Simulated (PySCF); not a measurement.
# SCS-MP2/def2-TZVPPD (core potential) run of CsNa (NaCs)

What is the energy change on altering one bond length of CsNa (NaCs) at SCS-MP2/def2-TZVPPD (core potential)? Input form: a Python script.

The results are computed with PySCF 2.14.0.

5 further runs of the same task are left out: 5 set aside as unsound or not needed.

**1. The structure to begin with**

The species is CsNa (2 atoms), meant as a singlet with charge 0. SMILES: `[Na][Cs]`. Geometry: relaxed at PBE0-D4/def2-TZVP.

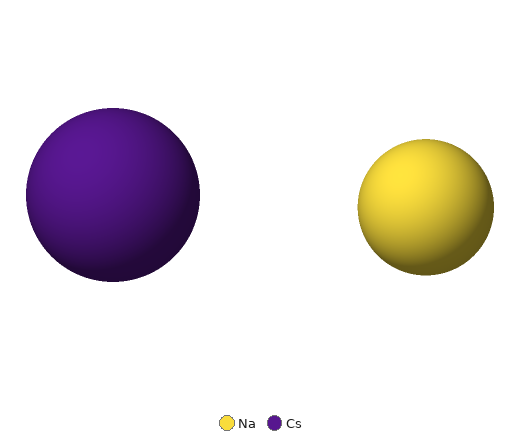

Viewed from a chosen angle; sodium yellow, caesium purple.

**2. The energy at SCS-MP2/def2-TZVPPD (core potential)**

Input file mol.xyz:

```xyz
2

Na     0.000000     0.000000    -0.259290
Cs     0.000000     0.000000     3.645610
```

Input file run.py:

```python
# NaCs
from pyscf import gto, scf, mp

mol = gto.M(
    atom='mol.xyz',
    max_memory=1860,
    ecp={'Cs': 'def2-svp'},
    verbose=3,
    charge=0,
    basis='def2-tzvppd',
)

mf = scf.RHF(mol)
mf.conv_tol = 1e-10
mf.kernel()
if not mf.converged:
    mf = mf.newton().run(mf.mo_coeff, mf.mo_occ)

pt = mp.MP2(mf, frozen=1).run()
e_final = mf.e_tot + 1.2 * pt.e_corr_os + pt.e_corr_ss / 3
print('Final energy', e_final)
```

Launch:

```
$ OMP_NUM_THREADS=1 python run.py
```

Output:

```text
converged SCF energy = -181.703842294009
E(RMP2) = -182.027281174285  E_corr = -0.323438880276224
E(SCS-RMP2) = -182.018326926254  E_corr = -0.314484632245753
Final energy -182.0183269262543
```

Run time: 0.97 s. Hardware: 1 thread of Arm Neoverse V2, shared host; peak memory 0.16 GiB.

**3. The distorted shape**

Input file calc.py:

```python
from pyscf import gto, scf, mp

mol = gto.M(
    atom='''
Na     0.000000     0.000000    -2.211790
Cs     0.000000     0.000000     3.645610
''',
    ecp={'Cs': 'def2-svp'},
    max_memory=1860,
    charge=0,
    basis='def2-tzvppd',
    verbose=4,
    spin=0,
)

mf = scf.RHF(mol)
mf.conv_tol = 1e-10
mf.kernel()
if not mf.converged:
    mf = mf.newton().run(mf.mo_coeff, mf.mo_occ)

pt = mp.MP2(mf, frozen=1).run()
e_tot = mf.e_tot + 1.2 * pt.e_corr_os + pt.e_corr_ss / 3
print('Final energy', e_tot)
```

Launch:

```
$ OMP_NUM_THREADS=1 python calc.py
```

Output:

```text
PySCF version 2.14.0

[INPUT] num. atoms = 2
[INPUT] num. electrons = 20
[INPUT] charge = 0
[INPUT] spin (= nelec alpha-beta = 2S) = 0
[INPUT] symmetry False subgroup None
[INPUT] Mole.unit = angstrom
[INPUT] Symbol           X                Y                Z      unit          X                Y                Z       unit  Magmom
[INPUT]  1 Na     0.000000000000   0.000000000000  -2.211790000000 AA    0.000000000000   0.000000000000  -4.179677345052 Bohr   0.0
[INPUT]  2 Cs     0.000000000000   0.000000000000   3.645610000000 AA    0.000000000000   0.000000000000   6.889204456976 Bohr   0.0

nuclear repulsion = 8.94399287757025
number of shells = 26
number of NR pGTOs = 106
number of NR cGTOs = 74
basis = def2-tzvppd
ecp = {'Cs': 'def2-svp'}

******** <class 'pyscf.scf.hf.RHF'> ********
method = RHF
initial guess = minao
damping factor = 0
level_shift factor = 0
DIIS = <class 'pyscf.scf.diis.CDIIS'>
diis_start_cycle = 1
diis_space = 8
diis_damp = 0
SCF conv_tol = 1e-10
SCF conv_tol_grad = None
SCF max_cycles = 50
direct_scf = True
direct_scf_tol = 1e-13
Set gradient conv threshold to 1e-05
Initial guess from minao.
init E= -178.257523138974
  HOMO = -0.168630187050642  LUMO = -0.119008674901028  gap/eV = 1.35027
cycle= 1 E= -181.632874422105  delta_E= -3.38  |g|= 0.32  |ddm|=  2.1
  HOMO = -0.116463093037698  LUMO = -0.0321963042157201  gap/eV = 2.29302
cycle= 2 E= -181.685662504254  delta_E= -0.0528  |g|= 0.0564  |ddm|= 1.67
  HOMO = -0.114314228042812  LUMO = -0.017224367811302  gap/eV = 2.64195
cycle= 3 E= -181.68817018715  delta_E= -0.00251  |g|= 0.0165  |ddm|= 0.281
  HOMO = -0.117081673596275  LUMO = -0.0163208200670439  gap/eV = 2.74184
cycle= 4 E= -181.688512216134  delta_E= -0.000342  |g|= 0.00629  |ddm|= 0.11
  HOMO = -0.117320662124111  LUMO = -0.0163732849017428  gap/eV = 2.74692
cycle= 5 E= -181.688618992082  delta_E= -0.000107  |g|= 0.00186  |ddm|= 0.081
  HOMO = -0.11712734492982  LUMO = -0.0165711779184754  gap/eV = 2.73627
cycle= 6 E= -181.688633272004  delta_E= -1.43e-05  |g|= 0.000319  |ddm|= 0.0389
  HOMO = -0.11702671521601  LUMO = -0.0165749331770151  gap/eV = 2.73343
cycle= 7 E= -181.688633679358  delta_E= -4.07e-07  |g|= 8.62e-05  |ddm|= 0.00731
  HOMO = -0.117013034413873  LUMO = -0.0165591396943796  gap/eV = 2.73349
cycle= 8 E= -181.688633712246  delta_E= -3.29e-08  |g|= 1.7e-05  |ddm|= 0.00227
  HOMO = -0.117012845196413  LUMO = -0.0165552297649576  gap/eV = 2.73359
cycle= 9 E= -181.688633713121  delta_E= -8.75e-10  |g|= 4.35e-06  |ddm|= 0.000247
  HOMO = -0.117013068905354  LUMO = -0.0165547601727773  gap/eV = 2.73361
cycle= 10 E= -181.68863371317  delta_E= -4.87e-11  |g|= 1.54e-06  |ddm|= 9.44e-05
  HOMO = -0.117012926041266  LUMO = -0.0165547645785971  gap/eV = 2.73361
Extra cycle  E= -181.688633713175  delta_E= -4.8e-12  |g|= 5.95e-07  |ddm|= 1.09e-05
converged SCF energy = -181.688633713175

******** <class 'pyscf.mp.mp2.RMP2'> ********
nocc = 9, nmo = 73
frozen orbitals 1
E(RMP2) = -182.006237596954  E_corr = -0.317603883779377
E(SCS-RMP2) = -181.998517352438  E_corr = -0.309883639263381
E_corr(same-spin) = -0.0822011783906203
E_corr(oppo-spin) = -0.235402705388757
Final energy -181.99851735243803
```

It took 0.96 s on 1 thread of Arm Neoverse V2, shared host; peak memory 0.16 GiB.

**4. What came out**

At SCS-MP2/def2-TZVPPD (core potential), 1 core orbital frozen:

```
                                                           quantity          value
                                          first shape: total energy  -182.01833 Eh
                  first shape: dipole moment (Hartree–Fock density)         6.06 D
                   first shape: HOMO energy (Hartree–Fock orbitals)       -3.68 eV
                   first shape: LUMO energy (Hartree–Fock orbitals)       -0.07 eV
                 first shape: HOMO–LUMO gap (Hartree–Fock orbitals)        3.62 eV
            first shape: correlation energy (1 core orbital frozen)     -314.5 mEh
                                      distorted shape: total energy  -181.99852 Eh
              distorted shape: dipole moment (Hartree–Fock density)         8.74 D
               distorted shape: HOMO energy (Hartree–Fock orbitals)       -3.18 eV
               distorted shape: LUMO energy (Hartree–Fock orbitals)       -0.45 eV
             distorted shape: HOMO–LUMO gap (Hartree–Fock orbitals)        2.73 eV
        distorted shape: correlation energy (1 core orbital frozen)     -309.9 mEh
energy change with the Na1–Cs2 bond stretched from 3.905 to 5.857 Å       0.539 eV
```

With the Na1–Cs2 bond stretched from 3.905 to 5.857 Å the energy rises by 0.54 eV (52.0 kJ/mol). The first shape isn't relaxed at this level, so the change isn't measured from a minimum. A restricted reference can't describe the breaking bond well at this length.
